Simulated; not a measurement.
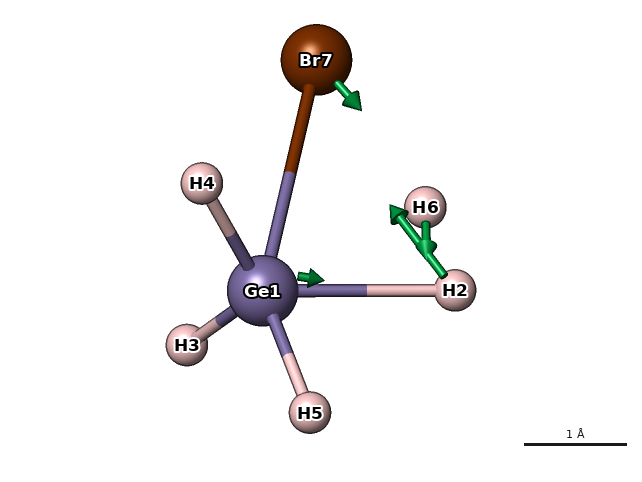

Arrows show the forces on the atoms, 0.7 Å of arrow for 1 eV/Å; forces under a tenth of the largest aren't drawn. Level of theory: PBE0-D4/def2-SVP.

Q: On which atom is the force largest, and how large is it?

A: On H2: 1.39 eV/Å.

List the force components in the frame of the picture (x right, y up, z towards the viewer), in eV/Å.

```csv
atom,Fx,Fy,Fz
Ge1,0.38,−0.07,−0.02
H2,−0.77,1.02,−0.54
H3,0.00,0.00,0.00
H4,0.02,−0.01,−0.01
H5,0.00,0.00,−0.01
H6,0.01,−0.54,0.37
Br7,0.36,−0.41,0.20
```

Cost: a run of the PBE0-D4/def2-SVP calculation behind this (7 atoms in its input) needed 35 s (wall time) on 4 threads of Arm Neoverse V1. The host was shared with other jobs. The program was a development build.
